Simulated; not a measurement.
PtS2F: single-point calculation

- system: PtS2F (slab, 4 atoms in the cell)
- method: DFT PBE+D3(BJ), scalar-relativistic, plane waves, PAW, PAW set soft_1, spin-polarised

Figures and captions count atoms from 1; the log counts them from 0 in places.

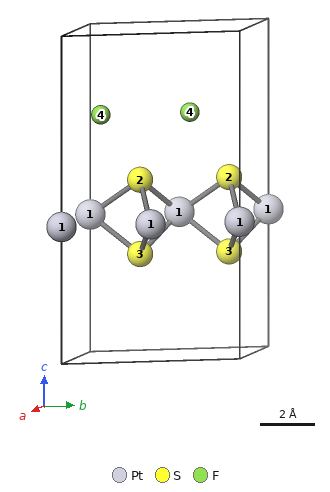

The structure (ball-and-stick view of the 1 × 2 repeat of the cell, with the vacuum cut short, seen slightly off an axis; atoms are numbered from 1 in the order of the input).

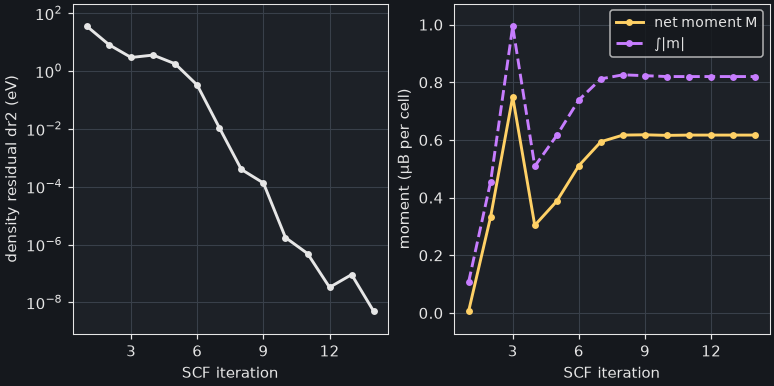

Convergence of the self-consistent field: density residual dr2 and magnetic moment against the SCF iteration. The residual comes down, with one marked jump up, by a factor of about 3, at step 13. The net moment goes from 0.0 to 0.6 μB per cell.

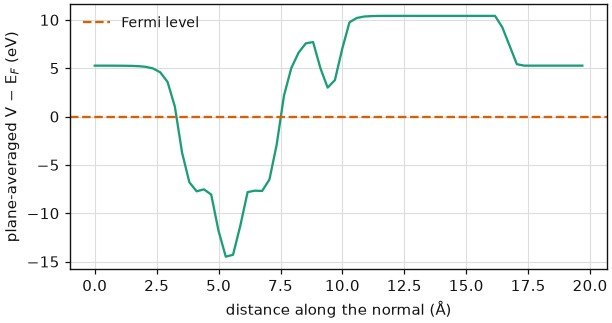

Plane average of the electrostatic potential energy of an electron across the cell, from the Fermi level. The vacuum level lies 10.41 eV above the Fermi level on the upper side and 5.26 eV on the lower.

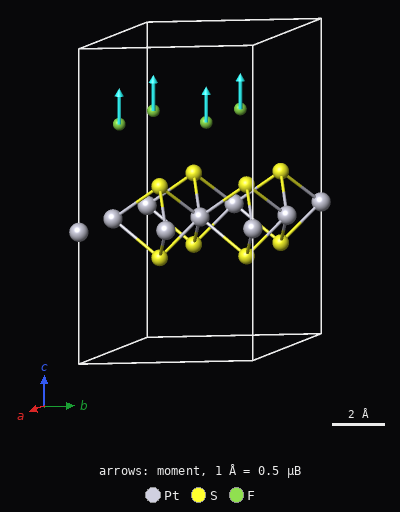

Magnetic moments of the sites as teal arrows (ball-and-stick view of the 2 × 2 repeat of the cell, with the vacuum cut short, seen slightly off an axis); small moments hardly show. The run is collinear, so the axis drawn is arbitrary. Site moments: F4 (0.71 μB). They are counted near the atoms and needn't add up to the moment of the cell. Atoms are counted from 1 in the order of the input.

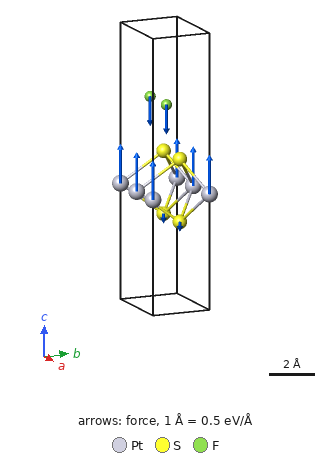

Forces on the atoms as blue arrows (ball-and-stick view of the 2 × 1 repeat of the cell, with the vacuum cut short, seen slightly off an axis); the smallest are left out. The largest act on Pt1 (0.89 eV/Å); F4 (0.68 eV/Å). Atoms are counted from 1 in the order of the input and aren't labelled in the picture. The geometry is not a stationary point of this energy.

These pictures come from the run below.

Input:
```yaml
crystal:
  lattice:
    - [3.4284635896, 0.0, 0.0]
    - [-1.7142317948, 2.9691365645, 0.0]
    - [0.0, 0.0, 19.83450299]
  atoms:
    - { symbol: Pt, position: [0.0, 0.0, 0.2731226236] }
    - { symbol: S, position: [0.3333333333, 0.6666666667, 0.3445764683] }
    - { symbol: S, position: [0.3333333333, 0.6666666667, 0.201668779] }
    - { symbol: F, position: [0.6666666667, 0.3333333333, 0.4791903782], spin: 1.0 }
basis:
  ecutwfc: 420
kpoints:
  mp_grid: { grid: [9, 9, 1] }
hamiltonian:
  xc: pbe
  pseudopotentials: { kind: paw, paw: { folder: soft_1 } }
  dispersion: d3bj
scf:
  occupations: { method: gaussian, width: 0.1 }
output:
  forces: true
  eigenvalues: true
  populations: true
magnetization:
  spin_polarized: true
efield:
  axis: 3
  dipole_correction: true
  ramp_width: 0.04
```

Command:
```bash
dft run input.yaml --threads 1 --pin off --max-ram 3072MiB --backend cpu --events-out ev --progress --plain --runs-dir out
```

Log:
```
Engine: dft, aarch64-unknown-linux-gnu
Pseudopotentials: kind: paw
Pseudopotential: Pt, paw, valence charge 18, recommended cutoff 420 eV (normal), [file]
Pseudopotential: S, paw, valence charge 6, recommended cutoff 420 eV (normal), [file]
Pseudopotential: F, paw, valence charge 7, recommended cutoff 420 eV (normal), [file]
Functional definition: PBE
  parameter kappa = 0.804
  parameter beta = 0.06672455060314922
  exchange = pbe_x(kappa = kappa, mu = beta*pi^2/3)
  correlation = pbe_c(beta = beta)
Crystal: 4 atoms, lattice volume = 201.907 Å³
Basis set: ecut = 420 eV, 3931 PW (Γ), exchange–correlation on 48×48×270 points (8 copies of the dense FFT grid, shifted against one another)
Bands: 23, of which v1, the nominal top of the filled ones, is band 19 counted from 1 (18 counted from 0)
Symmetry: 6 space group operations
k-points: 12 of 81 (time reversal used)
Non-local potential: Pt, projectors of the file, l = 0: 3, l = 1: 2, l = 2: 2, l = 3: 1
Non-local potential: S, projectors of the file, l = 0: 2, l = 1: 2, l = 2: 1
Non-local potential: F, projectors of the file, l = 0: 2, l = 1: 2, l = 2: 1
PAW form: soft (Blöchl's): semilocal exchange-correlation on the pseudo side does not see the compensation charge
PAW one-centre angular grid: Pt, 590 points (default); XC on 64 Gauss nodes
PAW one-centre angular grid: S, 110 points (default); XC on 64 Gauss nodes
PAW one-centre angular grid: F, 110 points (default); XC on 64 Gauss nodes
Starting moments: Σ|m| = 1 μB on 1 of 4 sites
Initial wavefunctions: pseudopotential atomic-orbital guess
Functional: x = pbe(κ = 0.804, μ = 0.2195149727645171), c = pbe(β = 0.06672455060314922)
SCF iter   1: F=—  HF=-15136.434517 eV  |F-HF|=—  |Δ(HF+E_count)|=         —  Δρ=5.76e-2 (↑2.94e-2 ↓5.76e-2)  dr2=3.50e1  dr2_m=1.14e0  M=0.006 μB ∫|m|=0.107 μB  β_m=0.30  ethr=3.10e-3  p=0.000 e·Å  D=1.98e-7 V/Å  ΔV_dip=-0.00 eV  dr2_dipole=6.52e0  V_vac-E_F(+/−)=4.94/4.94 eV  ⟨swp⟩=10.2  Hψ=3461  notcnv=0
Mixer restart at iter 1: flushing history
efield: sawtooth ramp at fractional position 0.8204 (placed from the atoms, in the widest stretch of the axis that holds none; the zero of the levels goes with the place), width 0.0400; the density the first Hamiltonian is built on has a dipole p = 0.000 e·Å; the dipole correction subtracts the counter field D = 1.98e-7 V/Å, which shifts the + side's vacuum level by -0.00 eV against the − side's; the planar-averaged density in the ramp window peaks in size at 2.1e-6 e/Å³
preconditioner: auto → LDOS  [metal: Δε(μ)=0.070 eV  Ē_g=7.820 eV  σ=0.100 eV  W_gap=0.38  n_scr=12 (ndim 8)  ℏωp=13.6 eV  f_vac=0.596  D(μ)=5.00/eV (n_scr^D=18)]
spin=Collinear: LDOS preconditioning applied to the charge; magnetization (m = ρ↑ − ρ↓) channel mixes plain (no charge-response kernel on spin).
SCF iter   2: F=—  HF=-15134.843609 eV  |F-HF|=—  |Δ(HF+E_count)|=    1.59e0  Δρ=2.20e-2 (↑1.95e-2 ↓2.20e-2)  dr2=8.11e0  dr2_m=1.06e-1  M=0.334 μB ∫|m|=0.456 μB  β_m=0.38  ethr=3.10e-3  p=-0.227 e·Å  D=-2.03e-1 V/Å  ΔV_dip=4.03 eV  dr2_dipole=6.96e-1  V_vac-E_F(+/−)=8.91/4.88 eV  ⟨swp⟩=2.5  Hψ=1233  notcnv=0  defer=2
density mixer auto → msr1: a metal under ldos (density of states about μ 2.06 of a free-electron gas's, 12 screened modes)
SCF iter   3: F=—  HF=-15134.267330 eV  |F-HF|=—  |Δ(HF+E_count)|=   5.76e-1  Δρ=2.23e-2 (↑1.07e-2 ↓2.23e-2)  dr2=2.94e0  dr2_m=1.70e-1  M=0.750 μB ∫|m|=0.994 μB  β_m=0.69  ethr=3.10e-3  p=-0.358 e·Å  D=-3.21e-1 V/Å  ΔV_dip=6.36 eV  dr2_dipole=5.14e-1  V_vac-E_F(+/−)=11.13/4.78 eV  ⟨swp⟩=2.5  Hψ=948  notcnv=1
SCF iter   4: F=—  HF=-15134.132740 eV  |F-HF|=—  |Δ(HF+E_count)|=   1.35e-1  Δρ=2.44e-2 (↑8.18e-3 ↓2.44e-2)  dr2=3.56e0  dr2_m=3.25e-1  M=0.304 μB ∫|m|=0.509 μB  β_m=0.57  ethr=3.10e-3  p=-0.206 e·Å  D=-1.84e-1 V/Å  ΔV_dip=3.66 eV  dr2_dipole=8.12e-1  V_vac-E_F(+/−)=9.00/5.34 eV  ⟨swp⟩=2.6  Hψ=1178  notcnv=0
SCF iter   5: F=—  HF=-15134.129873 eV  |F-HF|=—  |Δ(HF+E_count)|=   2.87e-3  Δρ=1.56e-2 (↑4.84e-3 ↓1.56e-2)  dr2=1.77e0  dr2_m=1.39e-1  M=0.388 μB ∫|m|=0.616 μB  β_m=0.79  ethr=3.10e-3  p=-0.229 e·Å  D=-2.05e-1 V/Å  ΔV_dip=4.07 eV  dr2_dipole=4.86e-1  V_vac-E_F(+/−)=9.42/5.35 eV  ⟨swp⟩=1.9  Hψ=777  notcnv=0  defer=1
SCF iter   6: F=—  HF=-15134.140475 eV  |F-HF|=—  |Δ(HF+E_count)|=   1.06e-2  Δρ=6.82e-3 (↑1.69e-3 ↓6.82e-3)  dr2=3.25e-1  dr2_m=2.55e-2  M=0.511 μB ∫|m|=0.739 μB  β_m=0.75  ethr=3.10e-3  p=-0.266 e·Å  D=-2.38e-1 V/Å  ΔV_dip=4.72 eV  dr2_dipole=7.88e-2  V_vac-E_F(+/−)=10.00/5.28 eV  ⟨swp⟩=1.3  Hψ=681  notcnv=0  defer=2
SCF iter   7: F=—  HF=-15134.141580 eV  |F-HF|=—  |Δ(HF+E_count)|=   1.11e-3  Δρ=1.24e-3 (↑2.87e-4 ↓1.24e-3)  dr2=1.10e-2  dr2_m=7.99e-4  M=0.594 μB ∫|m|=0.812 μB  β_m=0.77  ethr=8.79e-4  p=-0.285 e·Å  D=-2.56e-1 V/Å  ΔV_dip=5.07 eV  dr2_dipole=3.20e-3  V_vac-E_F(+/−)=10.36/5.29 eV  ⟨swp⟩=2.0  Hψ=737  notcnv=0
SCF iter   8: F=—  HF=-15134.141684 eV  |F-HF|=—  |Δ(HF+E_count)|=   1.04e-4  Δρ=1.77e-4 (↑1.17e-4 ↓1.77e-4)  dr2=3.95e-4  dr2_m=2.65e-5  M=0.617 μB ∫|m|=0.826 μB  β_m=0.84  ethr=2.98e-5  p=-0.290 e·Å  D=-2.60e-1 V/Å  ΔV_dip=5.16 eV  dr2_dipole=1.29e-4  V_vac-E_F(+/−)=10.43/5.27 eV  ⟨swp⟩=2.1  Hψ=722  notcnv=0
SCF iter   9: F=—  HF=-15134.141690 eV  |F-HF|=—  |Δ(HF+E_count)|=   5.98e-6  Δρ=1.29e-4 (↑7.27e-5 ↓1.29e-4)  dr2=1.34e-4  dr2_m=6.97e-6  M=0.618 μB ∫|m|=0.823 μB  β_m=0.72  ethr=1.07e-6  p=-0.290 e·Å  D=-2.60e-1 V/Å  ΔV_dip=5.16 eV  dr2_dipole=3.10e-5  V_vac-E_F(+/−)=10.42/5.26 eV  ⟨swp⟩=2.5  Hψ=890  notcnv=0
SCF iter  10: F=—  HF=-15134.141687 eV  |F-HF|=—  |Δ(HF+E_count)|=   3.29e-6  Δρ=1.89e-5 (↑1.89e-5 ↓1.83e-5)  dr2=1.74e-6  dr2_m=2.90e-7  M=0.616 μB ∫|m|=0.820 μB  β_m=0.82  ethr=3.63e-7  p=-0.290 e·Å  D=-2.59e-1 V/Å  ΔV_dip=5.15 eV  dr2_dipole=4.19e-8  V_vac-E_F(+/−)=10.41/5.26 eV  ⟨swp⟩=1.0  Hψ=560  notcnv=0
SCF iter  11: F=—  HF=-15134.141688 eV  |F-HF|=—  |Δ(HF+E_count)|=   1.03e-6  Δρ=1.14e-5 (↑4.91e-6 ↓1.14e-5)  dr2=4.87e-7  dr2_m=8.51e-8  M=0.617 μB ∫|m|=0.820 μB  β_m=0.91  ethr=4.69e-9  p=-0.290 e·Å  D=-2.60e-1 V/Å  ΔV_dip=5.15 eV  dr2_dipole=8.35e-8  V_vac-E_F(+/−)=10.41/5.26 eV  ⟨swp⟩=3.3  Hψ=1216  notcnv=0
SCF iter  12: F=—  HF=-15134.141688 eV  |F-HF|=—  |Δ(HF+E_count)|=   4.26e-7  Δρ=3.41e-6 (↑2.35e-6 ↓3.41e-6)  dr2=3.30e-8  dr2_m=8.91e-9  M=0.617 μB ∫|m|=0.820 μB  β_m=0.96  ethr=1.32e-9  p=-0.290 e·Å  D=-2.59e-1 V/Å  ΔV_dip=5.15 eV  dr2_dipole=1.68e-9  V_vac-E_F(+/−)=10.41/5.26 eV  ⟨swp⟩=2.4  Hψ=841  notcnv=0
SCF iter  13: F=—  HF=-15134.141688 eV  |F-HF|=—  |Δ(HF+E_count)|=   2.24e-8  Δρ=3.98e-6 (↑1.36e-6 ↓3.98e-6)  dr2=9.10e-8  dr2_m=5.90e-9  M=0.617 μB ∫|m|=0.820 μB  β_m=0.85  ethr=8.92e-11  p=-0.290 e·Å  D=-2.59e-1 V/Å  ΔV_dip=5.15 eV  dr2_dipole=1.84e-8  V_vac-E_F(+/−)=10.41/5.26 eV  ⟨swp⟩=6.2  Hψ=3347  notcnv=0
SCF iter  14: F=-15134.141688 eV  HF=-15134.141688 eV  |F-HF|=3.56e-9  |Δ(HF+E_count)|=   8.37e-9  Δρ=7.57e-7 (↑3.50e-7 ↓7.57e-7)  dr2=4.91e-9  dr2_m=2.46e-10  M=0.617 μB ∫|m|=0.820 μB  ethr=8.92e-11  p=-0.290 e·Å  D=-2.59e-1 V/Å  ΔV_dip=5.15 eV  dr2_dipole=9.73e-10  V_vac-E_F(+/−)=10.41/5.26 eV  ⟨swp⟩=5.2  Hψ=1820  notcnv=0
SCF 1 converged in 14 iterations: F = -15134.141688 eV  dr2 = 4.91e-9
  greatest PAW one-centre occupation: 1.000 electrons in one spin orbital (limit 2), on the Pt atom at site 0 (counted from 0), in its partial waves of l = 0
SCF converged after 14 iterations
Magnetization: 0.6169 μB (18.8085 up, 18.1915 down)
Absolute magnetization: 0.8197 μB (∫|ρ↑−ρ↓|, with the PAW one-centre terms)
Spin contamination: 0.0645 ħ² per cell (⟨S²⟩ above its minimum at these occupations)
Per-site moments (μB) at R_I (Å): [(-0.0327591347537711, 1.0042255237789695), (-0.01661715151644712, 1.0042255242552738), (-0.016088395871561374, 1.0042255237789695), (0.7134674233122393, 1.3710286802426606)]
Free energy (F): -15134.141688 eV
Harris-Foulkes:  -15134.141688 eV  (|F-HF|=3.56e-9)
Internal energy: -15134.114984 eV  (E = F + TS)
E sigma→0 (E₀):  -15134.128336 eV
Entropy (-TS):   -0.026705 eV (-6.676 meV/atom)
Fermi energy:    -2.457155 eV
Dipole field:    D = -0.259434 V/Å  (p = -0.289478 e·Å, saw-weighted, corrected)
Work function:   Φ+ = 10.4107 eV   Φ− = 5.2650 eV
Levels:          The Fermi level and band energies are counted from a zero that moves with the ramp; work functions are not
--- Per-component energies (eV) ---
  E_band       = -778.484428
  E_kinetic    = 993.225796
  E_local      = -22546.426745  (includes V_loc(G=0)·N_el)
  E_nonlocal   = 360.869270
  E_hartree    = 10677.288662
  E_xc         = -481.469034
  E_vxc        = -527.958237  (∫ρ·V_xc dr)
  E_paw        = -10904.035910  (= ΣΔE_a)
  E_vpaw       = -407.451844  (= ΣTr[D̂ρ^β])
  E_aug_tail   = 0.001815  (compensation charges beyond the density's cutoff)
  E_efield     = 0.037550  (sawtooth field / dipole correction)
  E_vefield    = -5.317029  (∫n·V_field dr)
  E_ewald      = 6767.315691
  E_disp       = -0.922080  (pairwise vdW)
  E_smearing   = -0.026705  (= −TS)
  E_closure    = -0.000000  (closes the sum)
  Σ components = -15134.141688   (vs F -15134.141688, Δ=0.00e0)
--- Forces (eV/Å), atoms counted from 1 ---
  atom   1  Pt     0.00000000    -0.00000000     0.89409963
  atom   2  S      0.00000000    -0.00000000     0.00731805
  atom   3  S     -0.00000000    -0.00000000    -0.22587960
  atom   4  F     -0.00000000    -0.00000000    -0.67558792
  max |Σ_I F_I| component: 4.98e-5 eV/Å
--- Band table (eV; the first three rows and the last of 24) ---
  k-point 0 ↑: bands = ["-101.7506", "-56.1570", "-55.7629", "-55.7629", "-22.6330", "-17.6915", "-15.7326", "-9.1276", "-7.8727", "-7.8727", "-7.1269", "-7.1269", "-4.8822", "-4.2680", "-3.7615", "-3.7615", "-3.3114", "-2.0524", "-2.0524", "-1.6827", "-1.6827", "0.9179", "2.4624"]
  k-point 1 ↑: bands = ["-101.7505", "-56.1565", "-55.7667", "-55.7639", "-22.6260", "-17.5569", "-15.6866", "-8.9912", "-8.0517", "-7.7291", "-7.2549", "-7.2422", "-5.0484", "-4.1632", "-3.8157", "-3.7749", "-3.3631", "-2.3479", "-2.0590", "-1.9404", "-1.8938", "1.5516", "2.6662"]
  k-point 2 ↑: bands = ["-101.7503", "-56.1552", "-55.7762", "-55.7663", "-22.6084", "-17.1929", "-15.5650", "-8.8447", "-8.2308", "-7.5477", "-7.4987", "-7.3220", "-5.5351", "-4.2524", "-3.9435", "-3.8087", "-3.5927", "-2.7536", "-2.5610", "-2.2856", "-1.5405", "2.5419", "3.1660"]
  k-point 11 ↓: bands = ["-101.7704", "-56.1840", "-55.8092", "-55.8057", "-21.3272", "-16.1777", "-15.2404", "-9.1537", "-8.8053", "-7.5419", "-7.5028", "-6.1965", "-6.0253", "-5.7719", "-5.4877", "-3.0071", "-2.8852", "-2.7507", "-2.6830", "-1.6451", "-1.1738", "2.7140", "3.1024"]
--- Löwdin populations: 4 sites ---
  site symbol       q [e]    m [muB]
     0     Pt     17.3557    -0.0341
     1      S      5.9404    -0.0335
     2      S      6.2198    -0.0263
     3      F      7.2010     0.7151
  spilling = 0.007651 (of n_electrons = 37.000000)
```

File populations.tsv:
```
# site	symbol	l	j	q_up	q_dn
# orbitals = lowdin
# n_electrons = 37.000000
# spilling = 0.007651
0	Pt	0_5S	-	0.990184	0.990205
0	Pt	0_6S	-	0.366600	0.366193
0	Pt	1_5P	-	2.998946	2.998957
0	Pt	2_5D	-	4.305075	4.339573
1	S	0_3S	-	0.944464	0.947758
1	S	1_3P	-	2.008997	2.039165
2	S	0_3S	-	0.938988	0.940923
2	S	1_3P	-	2.157731	2.182127
3	F	0_2S	-	0.999677	0.999559
3	F	1_2P	-	2.958387	2.243401
```

Summary:

```csv
quantity,value
outcome,converged
electrons treated,37
free energy,−15134.1417 eV
"work function, top face",10.41 eV
"work function, bottom face",5.26 eV
Fermi energy,−2.457 eV
gap on the k-point mesh,none (metallic)
net moment of the cell,0.62 μB
integrated absolute moment,0.82 μB
work function (upper face),10.41 eV
largest force (length of the vector),0.894 eV/Å
hardware,"1 thread of Arm Neoverse N1, 98 GiB of memory available, shared host"
wall time,35 s
peak memory,0.42 GiB
```

Remarks:

Spin–orbit coupling is left out, which matters for Pt.
